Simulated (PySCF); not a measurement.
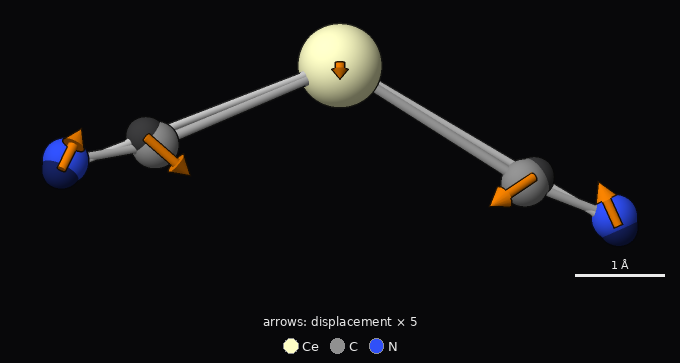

A relaxation of CeC2N2. The starting structure is drawn faded, the final one solid; orange arrows show the displacements, 5 times their true length. The two geometries are superimposed by the best rigid fit.

A ball-and-stick model, seen at a tilt.

All numbers below come from PySCF 2.14.0, RKS PBE0, Ce lcecp-0-SVP with ECP48, C def2-SVP, N def2-SVP; non-relativistic Hamiltonian with scalar-relativistic core potentials; density fitting. Set-up: symmetry kept (C2v).

Describe the change and its energy.

Answer. Over 15 geometry steps the energy falls by 0.054 eV. Largest force component: 0.39 eV/Å at the start, 0.0066 eV/Å at the end. The forces were under the threshold at step 8 (counted from 0), but the run went on from there. The largest moves after the best rigid fit, 0.14 Å, are those of C atoms. Largest moves by element: C 0.14 Å, N 0.12 Å, Ce 0.04 Å. Among the contacts that change: C–Ce 2.686 → 2.598 Å. Bond angles that change, for instance: Ce–C–N 180.0° → 168.6°, C–Ce–C 131.8° → 128.1°. Cost: 43 s on 2 threads of Arm Neoverse V1, with other jobs on the host, peak memory 0.7 GiB.
